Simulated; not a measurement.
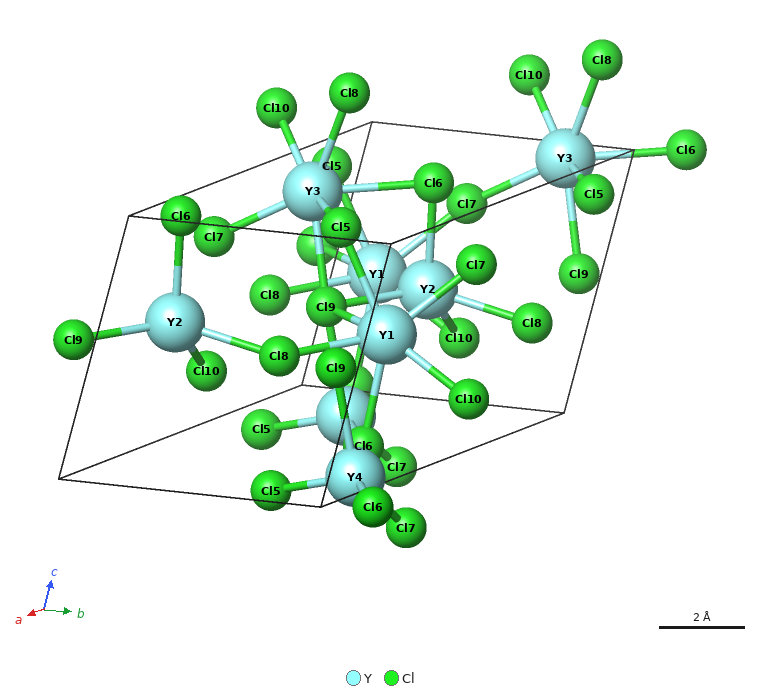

Fig. 1: The input geometry (ball-and-stick view of the cell 2 times as large as that of the calculation, set on its symmetry axes, seen slightly off an axis; bonded neighbours outside the cell are drawn too; atoms are numbered from 1 in the order of the input). Near neighbours in the crystal (not all of them lie inside the picture): Y has 6 Cl at 2.70 to 2.88 Å; Y has 4 Cl at 2.65 to 2.72 Å; Cl has 3 Y at 2.65 to 2.77 Å; Cl has 4 Y at 2.67 to 2.88 Å.

**Geometry relaxation of Y₂Cl₃ (part 1 of 2)**

Y₂Cl₃ (Cc, 10 atoms in the cell), computed with DFT, r2SCAN+rVV10, plane waves, PAW.

The structure was built on a prototype by a generator. The run did not end well. The geometry comes from this level: PBEsol. Figures and captions count atoms from 1; the log counts them from 0 in places.

## Input
```yaml
crystal:
  lattice:
    - [6.2001454013, -3.5151352527, 0.2331358044]
    - [6.2001454013, 3.5151352527, 0.2331358044]
    - [-3.7898320904, 0.0, 5.5827950309]
  atoms:
    - { symbol: "Y", position: [0.8394586918, 0.2554910185, 0.4627181008] }
    - { symbol: "Y", position: [0.6786586929, 0.8574289775, 0.5224158129] }
    - { symbol: "Y", position: [0.2554910185, 0.8394586918, -0.0372818992] }
    - { symbol: "Y", position: [0.8574289775, 0.6786586929, 1.0224158129] }
    - { symbol: Cl, position: [0.1424279815, 0.2442813117, 0.9056991612] }
    - { symbol: Cl, position: [0.7934752514, 1.0687097724, 0.9902913024] }
    - { symbol: Cl, position: [0.5708074949, 0.4662348074, 0.7439196227] }
    - { symbol: Cl, position: [0.2442813117, 0.1424279815, 0.4056991612] }
    - { symbol: Cl, position: [1.0687097724, 0.7934752514, 0.4902913024] }
    - { symbol: Cl, position: [0.4662348074, 0.5708074949, 0.2439196227] }
kpoints:
  mp_grid: { grid: [4, 4, 4] }
hamiltonian:
  xc: r2scan
  dispersion: rvv10
scf:
  occupations: { method: fermi_dirac, width: 0.03 }
relax:
  f_tol: 0.01
  cell: {}
  max_steps: 120
```

Run on 4 threads of Intel Xeon @ 2.50GHz (Skylake/Cascade Lake), 189 GiB of memory available, shared host.

Command:
```bash
dft run input.yaml --threads 4 --pin off --max-ram 4608MiB --backend cpu --events-out ev --progress --plain --runs-dir out
```

## Log
```
Engine: dft, x86_64-unknown-linux-gnu
Pseudopotentials: kind: paw
Pseudopotential: Y, paw, valence charge 11, recommended cutoff 500 eV (meta_gga), Y.paw
Pseudopotential: Cl, paw, valence charge 7, recommended cutoff 500 eV (meta_gga), Cl.paw
Functional definition: r2SCAN+rVV10
  parameter k0 = 0.174
  parameter k1 = 0.065
  parameter a1 = 4.9479
  exchange = r2scan_x(k0 = k0, k1 = k1, a1 = a1)
  correlation = r2scan_c + rvv10(11.95, 0.0093)
Crystal: 10 atoms, lattice volume = 249.558 Å³
Basis set: ecut = 500 eV, 6307 PW (Γ), exchange–correlation on 240×240×240 points (64 copies of the dense FFT grid, shifted against one another)
Bands: 53, of which v1, the nominal top of the filled ones, is band 43 counted from 1 (42 counted from 0)
Symmetry: 2 space group operations
Space group: Cc (ITA 9), of the structure as read, at distance tolerance 6.3e-5 Å
k-points: 24 of 64 (time reversal used)
Non-local potential: Y, projectors of the file, l = 0: 3, l = 1: 2, l = 2: 2, l = 3: 1
Non-local potential: Cl, projectors of the file, l = 0: 2, l = 1: 2, l = 2: 2
PAW form: soft (Blöchl's): semilocal exchange-correlation on the pseudo side does not see the compensation charge
rVV10 density: all electrons in the spheres
PAW frozen core: Y, regenerated for the run's functional (the file was generated under x = pbe(κ = 0.804, μ = 0.2195149727645171), c = pbe(β = 0.06672455060314922))
PAW frozen core: Cl, regenerated for the run's functional (the file was generated under x = pbe(κ = 0.804, μ = 0.2195149727645171), c = pbe(β = 0.06672455060314922))
PAW one-centre angular grid: Y, 590 points (default); XC on 160 Gauss nodes
PAW one-centre angular grid: Cl, 302 points (default); XC on 160 Gauss nodes
Initial density: superposition of atomic densities (neutral atoms: chi_scale 0, normalization atom), corrected by the library's trained network
Initial wavefunctions: pseudopotential atomic-orbital guess
Functional: x = r2scan, c = r2scan + rvv10(b = 11.95, C = 0.0093); τ floored in thin density (d = 2e-4 eV/Å³)
SCF iter   1: F=—  HF=-21948.679044 eV  |F-HF|=—  |Δ(HF+E_count)|=         —  Δρ=7.47e-3  dr2=1.59e-1  dr2_τ=4.02e-2  ethr=1.77e-3  ⟨swp⟩=6.6  Hψ=4731  notcnv=0  defer=17
preconditioner: auto → LDOS  [metal: Δε(μ)=0.016 eV  Ē_g=7.284 eV  σ=0.030 eV  W_gap=0.13  n_scr=58 (ndim 8)  ℏωp=15.2 eV  f_vac=0.013  D(μ)=4.25/eV (n_scr^D=18)  β→1.0]
SCF iter   2: F=—  HF=-21948.880010 eV  |F-HF|=—  |Δ(HF+E_count)|=   2.01e-1  Δρ=3.48e-3  dr2=3.18e-2  dr2_τ=3.64e-3  ethr=1.85e-4  ⟨swp⟩=3.0  Hψ=2752  notcnv=0  defer=50
SCF iter   3: F=—  HF=-21948.874662 eV  |F-HF|=—  |Δ(HF+E_count)|=   5.35e-3  Δρ=1.04e-3  dr2=3.68e-3  dr2_τ=3.08e-4  ethr=3.69e-5  ⟨swp⟩=2.0  Hψ=2061  notcnv=0  defer=50
SCF iter   4: F=—  HF=-21948.874771 eV  |F-HF|=—  |Δ(HF+E_count)|=   1.09e-4  Δρ=3.61e-4  dr2=4.17e-4  dr2_τ=2.70e-5  ethr=4.28e-6  ⟨swp⟩=2.0  Hψ=1768  notcnv=0  defer=50
SCF iter   5: F=—  HF=-21948.874829 eV  |F-HF|=—  |Δ(HF+E_count)|=   5.72e-5  Δρ=1.11e-4  dr2=4.62e-5  dr2_τ=2.02e-6  ethr=4.85e-7  ⟨swp⟩=2.0  Hψ=2020  notcnv=0  defer=50
SCF iter   6: F=—  HF=-21948.874844 eV  |F-HF|=—  |Δ(HF+E_count)|=   1.57e-5  Δρ=4.62e-5  dr2=8.27e-6  dr2_τ=4.27e-7  ethr=5.37e-8  ⟨swp⟩=2.0  Hψ=2053  notcnv=0  defer=50
SCF iter   7: F=—  HF=-21948.874846 eV  |F-HF|=—  |Δ(HF+E_count)|=   1.48e-6  Δρ=1.60e-5  dr2=9.17e-7  dr2_τ=4.97e-8  ethr=9.62e-9  ⟨swp⟩=2.0  Hψ=1824  notcnv=0  defer=50
SCF iter   8: F=—  HF=-21948.874846 eV  |F-HF|=—  |Δ(HF+E_count)|=   2.22e-7  Δρ=6.07e-6  dr2=1.33e-7  dr2_τ=8.07e-9  ethr=1.07e-9  ⟨swp⟩=2.4  Hψ=2136  notcnv=0  defer=50
SCF iter   9: F=-21948.874846 eV  HF=-21948.874846 eV  |F-HF|=2.51e-10  |Δ(HF+E_count)|=   3.18e-8  Δρ=1.78e-6  dr2=1.14e-8  dr2_τ=7.36e-10  ethr=1.16e-10  ⟨swp⟩=4.0  Hψ=3954  notcnv=0
SCF 1 converged in 9 iterations: F = -21948.874846 eV  dr2 = 1.14e-8
  greatest PAW one-centre occupation: 0.995 electrons in one spin orbital (limit 2), on the Y atom at site 3 (counted from 0), in its partial waves of l = 0
relax step   1: F+E_penalty+E_count = -21948.87484598 eV  Δ(F+E_penalty+E_count) = +0.000e0 eV  max|allowed force component| = 1.557e-1 eV/Å  Δτ_max = 0.0000 Å  P = +1.653 GPa  Ω = 249.558 Å³  (9 SCF iters, dr2 threshold 1.00e-7 eV, accepted)
Crystal: 10 atoms, lattice volume = 263.046 Å³
Basis set: ecut = 500 eV, 6671 PW (Γ), exchange–correlation on 240×240×240 points (64 copies of the dense FFT grid, shifted against one another)
rVV10 density: all electrons in the spheres
Initial density: handed on by an earlier stage of this run
Initial wavefunctions: those handed on with the density
iter 1 solved again at ethr=3.71e-4 eV; its pass at ethr=3.10e-3 eV (dr2=3.19e-1 eV) is discarded
SCF iter   1: F=—  HF=-21948.539006 eV  |F-HF|=—  |Δ(HF+E_count)|=         —  Δρ=6.21e-3  dr2=3.19e-1  dr2_τ=6.46e-1  ethr=3.71e-4  ⟨swp⟩=2.0  Hψ=6202  notcnv=0
preconditioner: auto → LDOS  [metal: Δε(μ)=0.002 eV  Ē_g=7.200 eV  σ=0.030 eV  W_gap=0.02  n_scr=58 (ndim 8)  ℏωp=14.8 eV  f_vac=0.020  D(μ)=6.83/eV (n_scr^D=56)  β→1.0]
SCF iter   2: F=—  HF=-21948.903583 eV  |F-HF|=—  |Δ(HF+E_count)|=   3.65e-1  Δρ=4.29e-3  dr2=6.80e-2  dr2_τ=5.49e-3  ethr=3.71e-4  ⟨swp⟩=3.4  Hψ=2666  notcnv=0
SCF iter   3: F=—  HF=-21948.893825 eV  |F-HF|=—  |Δ(HF+E_count)|=   9.76e-3  Δρ=1.16e-3  dr2=6.31e-3  dr2_τ=3.79e-4  ethr=7.91e-5  ⟨swp⟩=3.0  Hψ=2618  notcnv=0  defer=53
SCF iter   4: F=—  HF=-21948.893582 eV  |F-HF|=—  |Δ(HF+E_count)|=   2.43e-4  Δρ=3.89e-4  dr2=6.20e-4  dr2_τ=3.80e-5  ethr=7.34e-6  ⟨swp⟩=2.0  Hψ=2171  notcnv=0  defer=53
SCF iter   5: F=—  HF=-21948.893709 eV  |F-HF|=—  |Δ(HF+E_count)|=   1.27e-4  Δρ=1.47e-4  dr2=6.80e-5  dr2_τ=5.96e-6  ethr=7.21e-7  ⟨swp⟩=2.0  Hψ=1845  notcnv=0  defer=53
SCF iter   6: F=—  HF=-21948.893744 eV  |F-HF|=—  |Δ(HF+E_count)|=   3.44e-5  Δρ=4.71e-5  dr2=8.12e-6  dr2_τ=4.50e-7  ethr=7.91e-8  ⟨swp⟩=2.0  Hψ=2178  notcnv=0  defer=53
SCF iter   7: F=—  HF=-21948.893748 eV  |F-HF|=—  |Δ(HF+E_count)|=   4.08e-6  Δρ=1.79e-5  dr2=1.58e-6  dr2_τ=7.76e-8  ethr=1.16e-9  ⟨swp⟩=5.0  Hψ=4736  notcnv=0
SCF iter   8: F=-21948.893748 eV  HF=-21948.893748 eV  |F-HF|=3.89e-9  |Δ(HF+E_count)|=   2.13e-7  Δρ=5.35e-6  dr2=1.02e-7  dr2_τ=1.29e-8  ethr=1.16e-9  ⟨swp⟩=4.1  Hψ=3964  notcnv=0
SCF 2 converged in 8 iterations: F = -21948.893748 eV  dr2 = 1.02e-7
relax step   2: F+E_penalty+E_count = -21948.89374806 eV  Δ(F+E_penalty+E_count) = -1.890e-2 eV  max|allowed force component| = 1.455e-1 eV/Å  Δτ_max = 0.0602 Å  P = -1.142 GPa  Ω = 263.046 Å³  energy of the carried Pulay correction = -2.094e-3 eV  (8 SCF iters, dr2 threshold 1.00e-6 eV, accepted)
Crystal: 10 atoms, lattice volume = 258.185 Å³
Basis set: ecut = 500 eV, 6553 PW (Γ), exchange–correlation on 240×240×240 points (64 copies of the dense FFT grid, shifted against one another)
rVV10 density: all electrons in the spheres
iter 1 solved again at ethr=1.28e-4 eV; its pass at ethr=3.10e-3 eV (dr2=1.10e-1 eV) is discarded
SCF iter   1: F=—  HF=-21948.815437 eV  |F-HF|=—  |Δ(HF+E_count)|=         —  Δρ=4.25e-3  dr2=1.12e-1  dr2_τ=4.66e-1  ethr=1.28e-4  ⟨swp⟩=2.7  Hψ=6188  notcnv=0
preconditioner: auto → LDOS  [metal: Δε(μ)=0.030 eV  Ē_g=7.064 eV  σ=0.030 eV  W_gap=0.24  n_scr=58 (ndim 8)  ℏωp=15.0 eV  f_vac=0.013  D(μ)=6.70/eV (n_scr^D=54)  β→1.0]
SCF iter   2: F=—  HF=-21948.929240 eV  |F-HF|=—  |Δ(HF+E_count)|=   1.14e-1  Δρ=2.74e-3  dr2=2.94e-2  dr2_τ=2.07e-3  ethr=1.28e-4  ⟨swp⟩=3.1  Hψ=2710  notcnv=0
SCF iter   3: F=—  HF=-21948.924305 eV  |F-HF|=—  |Δ(HF+E_count)|=   4.94e-3  Δρ=7.41e-4  dr2=2.68e-3  dr2_τ=1.68e-4  ethr=3.42e-5  ⟨swp⟩=2.0  Hψ=2304  notcnv=0
SCF iter   4: F=—  HF=-21948.924292 eV  |F-HF|=—  |Δ(HF+E_count)|=   1.26e-5  Δρ=2.50e-4  dr2=4.06e-4  dr2_τ=8.95e-6  ethr=3.12e-6  ⟨swp⟩=2.0  Hψ=2029  notcnv=0
SCF iter   5: F=—  HF=-21948.924321 eV  |F-HF|=—  |Δ(HF+E_count)|=   2.93e-5  Δρ=1.01e-4  dr2=4.76e-5  dr2_τ=1.78e-6  ethr=4.72e-7  ⟨swp⟩=2.0  Hψ=1783  notcnv=0
SCF iter   6: F=—  HF=-21948.924332 eV  |F-HF|=—  |Δ(HF+E_count)|=   1.11e-5  Δρ=4.46e-5  dr2=9.75e-6  dr2_τ=4.00e-7  ethr=5.53e-8  ⟨swp⟩=2.0  Hψ=2209  notcnv=0
SCF iter   7: F=—  HF=-21948.924334 eV  |F-HF|=—  |Δ(HF+E_count)|=   1.29e-6  Δρ=1.67e-5  dr2=1.38e-6  dr2_τ=4.99e-8  ethr=1.13e-8  ⟨swp⟩=2.0  Hψ=1783  notcnv=0
SCF iter   8: F=-21948.924334 eV  HF=-21948.924334 eV  |F-HF|=7.64e-8  |Δ(HF+E_count)|=   1.81e-7  Δρ=6.91e-6  dr2=2.18e-7  dr2_τ=9.58e-9  ethr=1.16e-9  ⟨swp⟩=4.0  Hψ=3966  notcnv=0
SCF 3 converged in 8 iterations: F = -21948.924334 eV  dr2 = 2.18e-7
relax step   3: F+E_penalty+E_count = -21948.92433374 eV  Δ(F+E_penalty+E_count) = -3.059e-2 eV  max|allowed force component| = 6.665e-2 eV/Å  Δτ_max = 0.0621 Å  P = -0.165 GPa  Ω = 258.185 Å³  energy of the carried Pulay correction = -1.352e-3 eV  (8 SCF iters, dr2 threshold 1.00e-6 eV, accepted)
Crystal: 10 atoms, lattice volume = 256.548 Å³
Basis set: ecut = 500 eV, 6517 PW (Γ), exchange–correlation on 240×240×240 points (64 copies of the dense FFT grid, shifted against one another)
rVV10 density: all electrons in the spheres
iter 1 solved again at ethr=6.30e-5 eV; its pass at ethr=3.10e-3 eV (dr2=5.42e-2 eV) is discarded
SCF iter   1: F=—  HF=-21948.884713 eV  |F-HF|=—  |Δ(HF+E_count)|=         —  Δρ=4.02e-3  dr2=5.43e-2  dr2_τ=4.84e-1  ethr=6.30e-5  ⟨swp⟩=3.2  Hψ=6188  notcnv=0
preconditioner: auto → LDOS  [metal: Δε(μ)=0.011 eV  Ē_g=7.147 eV  σ=0.030 eV  W_gap=0.09  n_scr=58 (ndim 8)  ℏωp=15.0 eV  f_vac=0.010  D(μ)=7.01/eV (n_scr^D=56)  β→1.0]
SCF iter   2: F=—  HF=-21948.933508 eV  |F-HF|=—  |Δ(HF+E_count)|=   4.88e-2  Δρ=2.33e-3  dr2=1.89e-2  dr2_τ=1.30e-3  ethr=6.30e-5  ⟨swp⟩=3.2  Hψ=2715  notcnv=0
SCF iter   3: F=—  HF=-21948.928996 eV  |F-HF|=—  |Δ(HF+E_count)|=   4.51e-3  Δρ=5.55e-4  dr2=1.62e-3  dr2_τ=6.40e-5  ethr=2.19e-5  ⟨swp⟩=2.0  Hψ=2304  notcnv=0
SCF iter   4: F=—  HF=-21948.929085 eV  |F-HF|=—  |Δ(HF+E_count)|=   8.92e-5  Δρ=2.10e-4  dr2=2.67e-4  dr2_τ=5.86e-6  ethr=1.88e-6  ⟨swp⟩=2.2  Hψ=2085  notcnv=0
SCF iter   5: F=—  HF=-21948.929146 eV  |F-HF|=—  |Δ(HF+E_count)|=   6.13e-5  Δρ=1.06e-4  dr2=5.73e-5  dr2_τ=2.08e-6  ethr=3.10e-7  ⟨swp⟩=2.0  Hψ=1759  notcnv=0
SCF iter   6: F=—  HF=-21948.929150 eV  |F-HF|=—  |Δ(HF+E_count)|=   4.32e-6  Δρ=4.38e-5  dr2=8.57e-6  dr2_τ=2.64e-7  ethr=6.66e-8  ⟨swp⟩=2.0  Hψ=2021  notcnv=0
SCF iter   7: F=—  HF=-21948.929152 eV  |F-HF|=—  |Δ(HF+E_count)|=   1.81e-6  Δρ=1.53e-5  dr2=1.20e-6  dr2_τ=3.29e-8  ethr=9.96e-9  ⟨swp⟩=2.1  Hψ=2133  notcnv=0
SCF iter   8: F=-21948.929152 eV  HF=-21948.929152 eV  |F-HF|=3.87e-8  |Δ(HF+E_count)|=   2.44e-7  Δρ=6.77e-6  dr2=1.62e-7  dr2_τ=1.16e-8  ethr=7.89e-10  ⟨swp⟩=4.0  Hψ=4342  notcnv=0
SCF 4 converged in 8 iterations: F = -21948.929152 eV  dr2 = 1.62e-7
relax step   4: F+E_penalty+E_count = -21948.92915241 eV  Δ(F+E_penalty+E_count) = -4.819e-3 eV  max|allowed force component| = 6.072e-2 eV/Å  Δτ_max = 0.0774 Å  P = +0.092 GPa  Ω = 256.548 Å³  energy of the carried Pulay correction = -1.099e-3 eV  (8 SCF iters, dr2 threshold 6.78e-7 eV, accepted)
Crystal: 10 atoms, lattice volume = 256.479 Å³
Basis set: ecut = 500 eV, 6511 PW (Γ), exchange–correlation on 240×240×240 points (64 copies of the dense FFT grid, shifted against one another)
rVV10 density: all electrons in the spheres
iter 1 solved again at ethr=4.90e-5 eV; its pass at ethr=3.10e-3 eV (dr2=4.21e-2 eV) is discarded
```

Cost: the r2SCAN+rVV10 relaxation behind this (10 atoms in its input) was stopped at its time limit after 7.7 min of wall time on 4 threads of Intel Xeon at 2.5 GHz (Skylake/Cascade Lake). The machine was shared, and the program was a development build.
